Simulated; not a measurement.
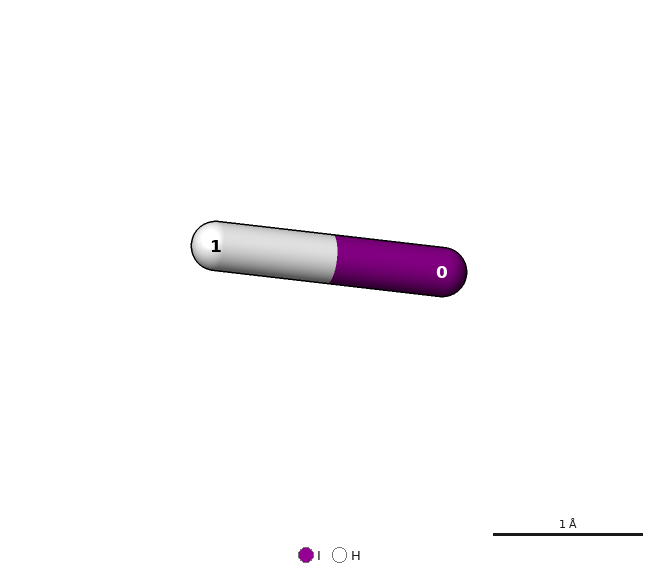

The picture shows the input geometry. Atoms are numbered from 0, in the order of the input.

Input file:

```yaml
crystal:
  periodic: [false, false, false]
  atoms:
    - {symbol: I, position_ang: [-0.683884, 0.245795, -0.346161]}
    - {symbol: H, position_ang: [0.683884, -0.245795, 0.346161]}
basis:
  gaussian: {orbitals: def2-SVP}
hamiltonian: {xc: {name: BLYP}, dispersion: d3bjatm}
md: {timestep: 2 fs, n_steps: 20, ensemble: nvt_langevin, temperature: 1500, initial_velocities: maxwell_boltzmann, friction: 0.01, seed: 948}
```

Command:

```sh
dft run in.yaml --threads 2 --pin off --events-out ev --progress --plain --max-ram 32768MiB --backend cpu
```

Output (its end):

```
mean field -8115.40186787 eV, -298.2355178274 hartree, gradient 6.2e-5 eV, S^2 0.000000; 1 other end points of the search recorded, 0 dependent functions left out
the calculation of the forces begins
reference -8115.40207416 eV, -298.2355254081 hartree; 13, 13 occupied and 18, 18 virtual orbitals, 374 factors
md step    19: t =    38.00 fs  T =   467.3 K  F+E_penalty+E_count = -8115.43113888 eV  E_kin = 0.120796 eV  (21 SCF iters, 3 dispersion substeps)
these checks for a lower state are left out or cut short: starts, cluster_reference, orbital_swaps, neighbouring_geometries, increment
374 factors; their error is unknown
mean field -8115.38027500 eV, -298.2347243039 hartree, gradient 5.9e-5 eV, S^2 0.000000; 0 other end points of the search recorded, 0 dependent functions left out
the calculation of the forces begins
reference -8115.38048147 eV, -298.2347318914 hartree; 13, 13 occupied and 18, 18 virtual orbitals, 374 factors
374 factors; their error is unknown
mean field -8115.38027500 eV, -298.2347243039 hartree, gradient 5.9e-5 eV, S^2 0.000000; 1 other end points of the search recorded, 0 dependent functions left out
the calculation of the forces begins
reference -8115.38048147 eV, -298.2347318914 hartree; 13, 13 occupied and 18, 18 virtual orbitals, 374 factors
md step    20: t =    40.00 fs  T =   367.8 K  F+E_penalty+E_count = -8115.40953931 eV  E_kin = 0.095072 eV  (21 SCF iters, 3 dispersion substeps)
Total energy: -8115.40974578 eV, -298.2358073350 hartree
Atom 0 at    -0.619132     0.242998    -0.244494 Å, force     0.926188    -0.832572     0.011378 eV/Å
Atom 1 at     0.663006    -0.909545    -0.228743 Å, force    -0.926188     0.832572    -0.011378 eV/Å
Dipole moment:     0.080061    -0.071969     0.000984 e Å
```

Self-consistency was reached.

Run time: the run behind this (2 atoms in its input) took 7 s on 2 threads (processor not recorded). The program was a development build.
